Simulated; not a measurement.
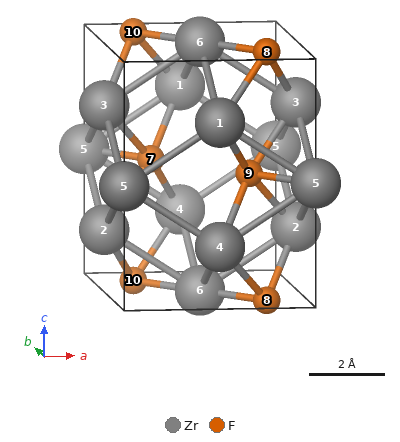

The structure (ball-and-stick view of the cell of the calculation, seen slightly off an axis; atoms are numbered from 1 in the order of the input). Near neighbours in the crystal (not all of them lie inside the picture): Zr has 4 F at 2.42 Å and 4 Zr at 3.08 Å; Zr has 2 F at 2.22 Å and 8 Zr at 3.08 Å; F has 5 Zr at 2.22 to 2.42 Å.

**Single-point calculation of Zr3F2**

- system: Zr3F2 (I4/mmm, 10 atoms in the cell)
- method: DFT PBE, scalar-relativistic, plane waves, PAW, no spin polarisation

The structure was made by a generator, so it may or may not be a known phase. Figures and captions count atoms from 1; the log counts them from 0 in places.

**Input**
```yaml
crystal:
  lattice:
    - [2.4002187463, -2.4002187463, -3.8638148866]
    - [2.4002187463, -2.4002187463, 3.8638148866]
    - [-4.8004374926, -4.8004374926, 0.0]
  atoms:
    - { symbol: Zr, position: [0.5, 0.0, 0.75] }
    - { symbol: Zr, position: [0.0, 0.5, 0.25] }
    - { symbol: Zr, position: [1.0, 0.5, 0.75] }
    - { symbol: Zr, position: [0.5, 1.0, 0.25] }
    - { symbol: Zr, position: [0.0, 0.0, 0.5] }
    - { symbol: Zr, position: [0.5, 0.5, 0.0] }
    - { symbol: F, position: [0.2877101935, 0.7122898065, 0.5] }
    - { symbol: F, position: [0.7877101935, 0.2122898065, 1.0] }
    - { symbol: F, position: [0.7122898065, 0.2877101935, 0.5] }
    - { symbol: F, position: [0.2122898065, 0.7877101935, 0.0] }
basis:
  ecutwfc: 420
kpoints:
  mp_grid: { grid: [4, 4, 4] }
hamiltonian:
  xc: pbe
scf:
  occupations: { method: gaussian, width: 0.2 }
  lower_state_search: "off"
output:
  forces: true
  stress: true
  eigenvalues: true
```

Run on 1 thread of Arm Neoverse V1, 24 GiB of memory available, shared host.

Launched with:
```bash
dft run input.yaml --threads 1 --pin off --max-ram 2560MiB --backend cpu --events-out ev --progress --plain --runs-dir out
```

**The program's output**
```
Engine: dft, aarch64-unknown-linux-gnu
Pseudopotentials: kind: paw
Pseudopotential: Zr, paw, valence charge 12, recommended cutoff 420 eV (normal), Zr.paw
Pseudopotential: F, paw, valence charge 7, recommended cutoff 420 eV (normal), F.paw
Functional definition: PBE
  parameter kappa = 0.804
  parameter beta = 0.06672455060314922
  exchange = pbe_x(kappa = kappa, mu = beta*pi^2/3)
  correlation = pbe_c(beta = beta)
Crystal: 10 atoms, lattice volume = 178.077 Å³
Basis set: ecut = 420 eV, 3501 PW (Γ), exchange–correlation on 72×72×96 points (8 copies of the dense FFT grid, shifted against one another)
Bands: 60, of which v1, the nominal top of the filled ones, is band 50 counted from 1 (49 counted from 0)
Symmetry: 16 space group operations
Space group: I4/mmm (ITA 139), of the structure as read, at distance tolerance 5.6e-5 Å
k-points: 21 of 64
Non-local potential: Zr, projectors of the file, l = 0: 3, l = 1: 2, l = 2: 2, l = 3: 2
Non-local potential: F, projectors of the file, l = 0: 2, l = 1: 2, l = 2: 1
PAW form: soft (Blöchl's): semilocal exchange-correlation on the pseudo side does not see the compensation charge
PAW one-centre angular grid: Zr, 590 points (default); XC on 64 Gauss nodes
PAW one-centre angular grid: F, 110 points (default); XC on 64 Gauss nodes
Initial density: superposition of atomic densities (neutral atoms: chi_scale 0, normalization atom), corrected by the library's trained network
Initial wavefunctions: pseudopotential atomic-orbital guess
Functional: x = pbe(κ = 0.804, μ = 0.2195149727645171), c = pbe(β = 0.06672455060314922)
SCF iter   1: F=—  HF=-28334.603365 eV  |F-HF|=—  |Δ(HF+E_count)|=         —  Δρ=8.25e-3  dr2=6.42e-2  ethr=1.77e-3  ⟨swp⟩=5.5  Hψ=4713  notcnv=0
preconditioner: auto → Kerker (q_TF=auto, 2.478 Å⁻¹)  [metal: Δε(μ)=0.011 eV  Ē_g=6.147 eV  σ=0.200 eV  W_gap=0.03  n_scr=44 (ndim 8)  ℏωp=18.5 eV  f_vac=0.005  D(μ)=10.90/eV (n_scr^D=112)]
SCF iter   2: F=—  HF=-28334.599168 eV  |F-HF|=—  |Δ(HF+E_count)|=   4.20e-3  Δρ=4.39e-3  dr2=1.92e-2  ethr=6.42e-5  ⟨swp⟩=2.0  Hψ=1921  notcnv=0
SCF iter   3: F=—  HF=-28334.599351 eV  |F-HF|=—  |Δ(HF+E_count)|=   1.83e-4  Δρ=1.07e-3  dr2=1.51e-3  ethr=1.92e-5  ⟨swp⟩=2.3  Hψ=2156  notcnv=0
SCF iter   4: F=—  HF=-28334.599377 eV  |F-HF|=—  |Δ(HF+E_count)|=   2.58e-5  Δρ=3.10e-4  dr2=1.58e-4  ethr=1.51e-6  ⟨swp⟩=2.0  Hψ=1528  notcnv=0
SCF iter   5: F=—  HF=-28334.599400 eV  |F-HF|=—  |Δ(HF+E_count)|=   2.36e-5  Δρ=8.05e-5  dr2=1.19e-5  ethr=1.58e-7  ⟨swp⟩=2.0  Hψ=1564  notcnv=0
SCF iter   6: F=—  HF=-28334.599343 eV  |F-HF|=—  |Δ(HF+E_count)|=   5.73e-5  Δρ=2.61e-5  dr2=1.82e-6  ethr=1.19e-8  ⟨swp⟩=2.0  Hψ=1836  notcnv=0
SCF iter   7: F=—  HF=-28334.599343 eV  |F-HF|=—  |Δ(HF+E_count)|=   4.27e-7  Δρ=8.68e-6  dr2=3.15e-7  ethr=1.82e-9  ⟨swp⟩=2.0  Hψ=1591  notcnv=0
SCF iter   8: F=-28334.599343 eV  HF=-28334.599343 eV  |F-HF|=1.16e-9  |Δ(HF+E_count)|=   7.48e-8  Δρ=2.39e-6  dr2=1.95e-8  ethr=1.00e-10  ⟨swp⟩=8.2  Hψ=4384  notcnv=0
SCF 1 converged in 8 iterations: F = -28334.599343 eV  dr2 = 1.95e-8
  greatest PAW one-centre occupation: 0.996 electrons in one spin orbital (limit 2), on the Zr atom at site 5 (counted from 0), in its partial waves of l = 0
SCF converged after 8 iterations
Free energy (F): -28334.599343 eV
Harris-Foulkes:  -28334.599343 eV  (|F-HF|=1.16e-9)
Internal energy: -28334.380735 eV  (E = F + TS)
E sigma→0 (E₀):  -28334.490039 eV
Entropy (-TS):   -0.218608 eV (-21.861 meV/atom)
Fermi energy:    12.600919 eV
--- Per-component energies (eV) ---
  E_band       = -750.375854
  E_kinetic    = 2829.203355
  E_local      = -6586.926595  (includes V_loc(G=0)·N_el)
  E_nonlocal   = 783.409977
  E_hartree    = 2261.770066
  E_xc         = -1286.064788
  E_vxc        = -1551.212586  (∫ρ·V_xc dr)
  E_paw        = -18528.067246  (= ΣΔE_a)
  E_vpaw       = -748.403054  (= ΣTr[D̂ρ^β])
  E_aug_tail   = 0.008428  (compensation charges beyond the density's cutoff)
  E_ewald      = -7807.713931
  E_smearing   = -0.218608  (= −TS)
  E_closure    = -0.000000  (closes the sum)
  Σ components = -28334.599343   (vs F -28334.599343, Δ=0.00e0)
--- Forces (eV/Å), atoms counted from 1 ---
  atom   1  Zr     0.00000000    -0.00000000     0.00000000
  atom   2  Zr     0.00000000     0.00000000     0.00000000
  atom   3  Zr     0.00000000     0.00000000     0.00000000
  atom   4  Zr     0.00000000     0.00000000     0.00000000
  atom   5  Zr     0.00000000    -0.00000000     0.00000000
  atom   6  Zr     0.00000000    -0.00000000     0.00000000
  atom   7  F      0.00000000     0.00000000    -0.02712857
  atom   8  F      0.00000000     0.00000000    -0.02712857
  atom   9  F     -0.00000000    -0.00000000     0.02712857
  atom  10  F      0.00000000    -0.00000000     0.02712857
  max |Σ_I F_I| component: 3.47e-18 eV/Å
--- Stress (GPa, compression-positive) ---
        0.127098      -0.131516      -0.000000
       -0.131516       0.127098      -0.000000
       -0.000000       0.000000       0.299924
  P = ⅓ Tr σ = 0.1847 GPa (1.847 kbar)
--- Band table (eV; the first three rows and the last of 21) ---
  k-point 0: bands = ["-36.9607", "-36.9223", "-36.9182", "-36.8929", "-35.9025", "-35.8901", "-16.3102", "-15.9388", "-15.3531", "-15.2561", "-15.2528", "-15.0120", "-15.0093", "-14.9683", "-14.9143", "-14.9048", "-14.8174", "-14.8030", "-14.7612", "-14.3410", "-14.1730", "-13.9396", "-13.8811", "-13.8762", "-13.7823", "-13.2909", "-12.9614", "-12.7702", "3.2770", "3.3673", "3.8128", "3.8724", "3.9166", "4.0793", "4.2416", "4.2440", "4.5275", "4.5294", "4.9798", "5.0231", "8.8620", "10.0764", "10.9848", "11.3266", "11.7554", "11.7606", "12.2727", "12.5301", "12.6073", "12.6091", "12.6108", "12.6258", "12.7709", "13.0200", "13.2198", "13.3603", "14.0342", "14.1210", "14.6617", "14.8483"]
  k-point 1: bands = ["-36.9552", "-36.9280", "-36.9145", "-36.8966", "-35.9006", "-35.8919", "-16.2344", "-15.8422", "-15.6892", "-15.2237", "-15.2033", "-15.0022", "-14.9869", "-14.9655", "-14.9573", "-14.9092", "-14.8250", "-14.7880", "-14.7409", "-14.3846", "-14.0377", "-13.9442", "-13.8602", "-13.8178", "-13.7941", "-13.3676", "-12.9413", "-12.8061", "3.4215", "3.4868", "3.8705", "3.9624", "3.9648", "4.0269", "4.1056", "4.1720", "4.3479", "4.4264", "4.9900", "5.0217", "9.1390", "10.3920", "10.5556", "11.3495", "11.6408", "11.8887", "12.1778", "12.3648", "12.4421", "12.5932", "12.6003", "12.7175", "12.7677", "13.0235", "13.4968", "13.6846", "13.8372", "14.2344", "14.5748", "15.0816"]
  k-point 2: bands = ["-36.9417", "-36.9417", "-36.9056", "-36.9056", "-35.8962", "-35.8962", "-16.0168", "-16.0168", "-15.5766", "-15.5766", "-15.0818", "-15.0818", "-14.9798", "-14.9798", "-14.8732", "-14.8732", "-14.8563", "-14.8563", "-14.5313", "-14.5313", "-13.9618", "-13.9618", "-13.8251", "-13.8251", "-13.5785", "-13.5785", "-12.8817", "-12.8817", "3.7665", "3.7665", "3.7903", "3.7903", "4.0156", "4.0156", "4.0932", "4.0932", "4.1879", "4.1879", "5.0100", "5.0100", "9.7950", "9.7950", "11.1631", "11.1631", "11.5230", "11.5230", "12.1898", "12.1898", "12.5282", "12.5282", "12.6110", "12.6110", "13.0657", "13.0657", "13.4873", "13.4873", "14.4335", "14.4335", "14.8185", "14.8185"]
  k-point 20: bands = ["-36.9323", "-36.9323", "-36.9095", "-36.9095", "-35.9026", "-35.9026", "-15.9578", "-15.9578", "-15.7072", "-15.7072", "-15.1366", "-15.1366", "-14.9341", "-14.9341", "-14.9131", "-14.9131", "-14.7444", "-14.7444", "-14.5141", "-14.5141", "-13.9059", "-13.9059", "-13.8748", "-13.8748", "-13.5704", "-13.5704", "-12.8974", "-12.8974", "3.8388", "3.8388", "3.8394", "3.8394", "3.9078", "3.9078", "4.1167", "4.1167", "4.1561", "4.1561", "5.0393", "5.0393", "10.9128", "10.9128", "11.2803", "11.2803", "11.2960", "11.2960", "11.7958", "11.7958", "12.4074", "12.4074", "12.7517", "12.7517", "13.3441", "13.3441", "13.9673", "13.9673", "14.0003", "14.0003", "14.2806", "14.2806"]
```

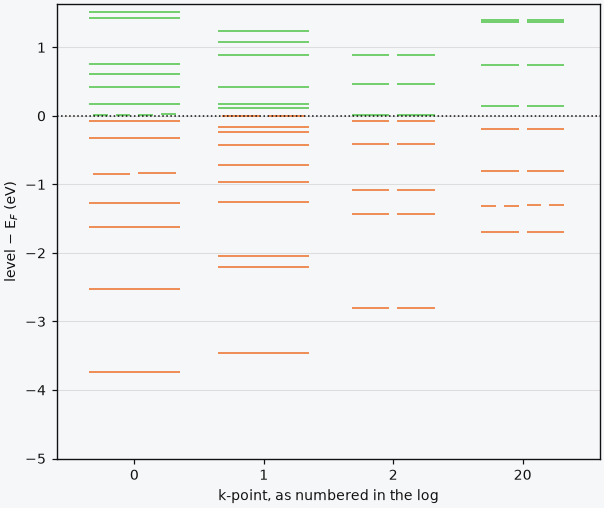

Kohn–Sham levels near the Fermi level (dotted) at the few k-points that the log prints; levels within 0.02 eV of each other stand side by side. The system is metallic on the full mesh.

**Key numbers**

```tsv
quantity	value
outcome	converged
space group (tolerance 0.01 Å)	I4/mmm (139)
electrons treated	100
free energy	−28334.5993 eV
Fermi energy	12.601 eV
gap on the k-point mesh	none (metallic)
pressure	0.18 GPa
largest force (length of the vector)	0.027 eV/Å
wall time	17 s
peak memory	0.48 GiB
```
